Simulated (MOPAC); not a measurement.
# C4H8N2 (SMILES C=C(N)C(=C)N): MNDOD

What is the vertical ionisation energy of C4H8N2 at MNDOD? 

The calculation is run with MOPAC 23.2.5.

4 further runs of the same task are left out: 4 set aside as unsound or not needed.

**1. The structure to begin with**

C4H8N2: 14 atoms, total charge 0, spin state singlet. SMILES: `C=C(N)C(=C)N`. Geometry: optimised at MNDOD. This is a higher conformer, about 7 kJ/mol above the lowest found by a separate search.

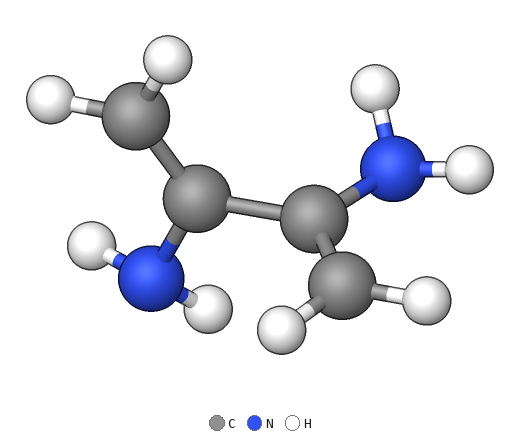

Viewed from a chosen angle; carbon grey, nitrogen blue, hydrogen white.

**2. Vibrational wavenumbers at MNDOD**

Input file mol.mop:

```
MNDOD FORCE THERMO(298,398,100) AUX(PRECISION=9) THREADS=1
frequencies of C4H8N2

C      0.380446 1     0.200245 1     1.838706 1
C      0.394124 1    -0.262864 1     0.568916 1
N      1.161233 1    -1.401119 1     0.163335 1
C     -0.477771 1     0.296829 1    -0.511213 1
C     -0.093542 1     1.328406 1    -1.298079 1
N     -1.793940 1    -0.251488 1    -0.572480 1
H      1.013426 1    -0.186377 1     2.635738 1
H     -0.280443 1     1.001671 1     2.163132 1
H      1.877377 1    -1.623302 1     0.836956 1
H      1.643765 1    -1.219676 1    -0.703862 1
H      0.871969 1     1.818736 1    -1.190418 1
H     -0.707126 1     1.755180 1    -2.088827 1
H     -1.807547 1    -1.222491 1    -0.303975 1
H     -2.168454 1    -0.211279 1    -1.507389 1
```

The run is started by

```
$ mopac mol.mop
```

mol.out:

```text
MOPAC v23.2.5
MNDOD CALCULATION RESULTS
[...]
           Empirical Formula: C4 H8 N2  =    14 atoms
      MOLECULAR POINT GROUP   :   C1
[...]
 DIPOLE           X         Y         Z       TOTAL
 POINT-CHG.     0.210     0.298    -0.152     0.395
 HYBRID         0.546     0.604    -1.072     1.346
 SUM            0.756     0.902    -1.224     1.698
          GRADIENT NORM =   0.13580
[...]
          ZERO POINT ENERGY      79.202 KCAL/MOL
[...]
 FREQUENCY            63.03         C  2 -- N  3         +17.7% (545.6%)      0.0%
[...]
 FREQUENCY           156.81         N  6 -- H 13         +28.0% (322.6%)      3.2%
[...]
 FREQUENCY          3542.02         N  3 -- H 10         +62.7% ( 80.8%)     97.8%
[...]
 FREQUENCY          3547.82         N  6 -- H 14         +54.5% ( 75.3%)     97.2%
[...]
 FREQUENCY          3577.12         N  3 -- H  9         +63.7% ( 78.9%)     98.8%
[...]
 FREQUENCY          3579.92         N  6 -- H 13         +55.0% ( 73.3%)     98.1%
[...]
   TEMP. (K)   PARTITION FUNCTION   H.O.F.    ENTHALPY  HEAT CAPACITY ENTROPY
                                   KCAL/MOL   CAL/MOLE    CAL/K/MOL  CAL/K/MOL
 298.00  VIB.     0.3891D+02                  2711.4603    18.8089    16.3747
         ROT.     0.1497D+06                   888.3052     2.9809    26.6622
         INT.     0.5826D+07                  3599.7655    21.7898    43.0369
         TRA.     0.7460D+27                  1480.5087     4.9681    39.2003
         TOT.                       30.615    5080.2742    26.7580    82.2373
 298.00  VIB.     0.3891D+02                  2711.4603    18.8089    16.3747
         ROT.     0.1497D+06                   888.3052     2.9809    26.6622
[...]
           FORCE CONSTANT IN CARTESIAN COORDINATES (Millidynes/A)
    ATOM   CHEMICAL       X               Y               Z
   NUMBER   SYMBOL  FORCE CONSTANT  FORCE CONSTANT  FORCE CONSTANT
      1       C       14.656733        9.942905        2.284261
      2       C       15.250686       11.019782        3.181928
      3       N        9.721939       10.980211        4.783863
      4       C        5.678093        9.954551       13.863016
      5       C        4.862692        9.005948       12.920115
      6       N        6.741361        8.010911       10.738733
      7       H        2.676011        4.603024        0.407032
      8       H        2.546139        4.743299        0.424186
      9       H        2.930358        4.940939        0.897398
     10       H        4.447181        1.239614        3.001336
[...]
 * JOB ENDED NORMALLY *
[...]
```

Wall time 0.36 s (1 thread of Intel Xeon Platinum 8259CL at 2.50GHz (Skylake/Cascade Lake), shared host).

**3. The doublet cation: the energy at MNDOD**

Input file calc.mop:

```
MNDOD CHARGE=1 DISP 1SCF DOUBLET UHF AUX(PRECISION=9) THREADS=1
C4H8N2 energy

C 0.380446 1 0.200245 1 1.838706 1
C 0.394124 1 -0.262864 1 0.568916 1
N 1.161233 1 -1.401119 1 0.163335 1
C -0.477771 1 0.296829 1 -0.511213 1
C -0.093542 1 1.328406 1 -1.298079 1
N -1.793940 1 -0.251488 1 -0.572480 1
H 1.013426 1 -0.186377 1 2.635738 1
H -0.280443 1 1.001671 1 2.163132 1
H 1.877377 1 -1.623302 1 0.836956 1
H 1.643765 1 -1.219676 1 -0.703862 1
H 0.871969 1 1.818736 1 -1.190418 1
H -0.707126 1 1.755180 1 -2.088827 1
H -1.807547 1 -1.222491 1 -0.303975 1
H -2.168454 1 -0.211279 1 -1.507389 1
```

The run is started by

```
$ mopac calc.mop
```

calc.out (excerpt; [...] marks lines left out):

```text
MOPAC v23.2.5
MNDOD CALCULATION RESULTS
[...]
           Empirical Formula: C4 H8 N2  =    14 atoms
      MOLECULAR POINT GROUP   :   C1
[...]
     SCF FIELD WAS ACHIEVED
[...]
                              SUM =        228.96698 KCAL/MOL = FINAL HEAT OF FORMATION
          TOTAL ENERGY            =      -1029.97226 EV
          ELECTRONIC ENERGY       =      -3957.87876 EV
          CORE-CORE REPULSION     =       2927.90650 EV
          COSMO AREA              =        133.79 SQUARE ANGSTROMS
          COSMO VOLUME            =        123.39 CUBIC ANGSTROMS
          IONIZATION POTENTIAL    =         13.881269 EV
          ALPHA SOMO LUMO (EV)    =        -13.881 -6.068
          BETA  SOMO LUMO (EV)    =        -13.894 -8.100
          NO. OF ALPHA ELECTRONS  =         17
          NO. OF BETA  ELECTRONS  =         16
          MOLECULAR WEIGHT        =         84.1206         POINT GROUP:  C1
[...]
                             CARTESIAN COORDINATES
   1    C        0.380446000     0.200245000     1.838706000
[...]
              NET ATOMIC CHARGES AND DIPOLE CONTRIBUTIONS
  ATOM NO.   TYPE          CHARGE      No. of ELECS.   s-Pop       p-Pop
    1          C           0.023020        3.9770     1.23503     2.74195
    2          C          -0.130505        4.1305     1.19641     2.93410
    3          N          -0.216844        5.2168     1.60136     3.61549
    4          C           0.176230        3.8238     1.22264     2.60113
    5          C           0.125927        3.8741     1.25484     2.61924
    6          N          -0.038040        5.0380     1.55643     3.48161
    7          H           0.094039        0.9060     0.90596
    8          H           0.068620        0.9314     0.93138
    9          H           0.150470        0.8495     0.84953
   10          H           0.117400        0.8826     0.88260
   11          H           0.116704        0.8833     0.88330
   12          H           0.104101        0.8959     0.89590
[...]
 DIPOLE           X         Y         Z       TOTAL
 POINT-CHG.    -2.302     1.797    -2.809     4.052
 HYBRID         0.712     0.321    -0.459     0.906
 SUM           -1.590     2.118    -3.268     4.206
[...]
                    (S**2)  =    0.865793
[...]
 * JOB ENDED NORMALLY *
[...]
```

It took 0.06 s on 1 thread of Intel Xeon Platinum 8259CL at 2.50GHz (Skylake/Cascade Lake), shared host.

**4. Summary of results**

At MNDOD:

```
                                          quantity           value
                   run 2, MNDOD: heat of formation   30.6 kcal/mol
          run 2, MNDOD: lowest harmonic wavenumber         63 cm⁻¹
         run 2, MNDOD: highest harmonic wavenumber       3580 cm⁻¹
                   run 2, MNDOD: zero-point energy    331.4 kJ/mol
                      doublet cation: total energy    -37.85078 Eh
        doublet cation: HOMO energy (over α and β)       -13.88 eV
        doublet cation: LUMO energy (over α and β)        -8.10 eV
                 doublet cation: heat of formation  229.0 kcal/mol
                              doublet cation: ⟨S²⟩           0.866
vertical ionisation energy (to the doublet cation)        8.601 eV
```

In words: The vertical ionisation energy comes to 8.60 eV (830 kJ/mol). All 36 modes (run 2, MNDOD) are real, so the shape is a minimum at this level. ⟨S²⟩ (doublet cation) is 0.87 where a pure doublet has 0.75: the reference is spin-contaminated.
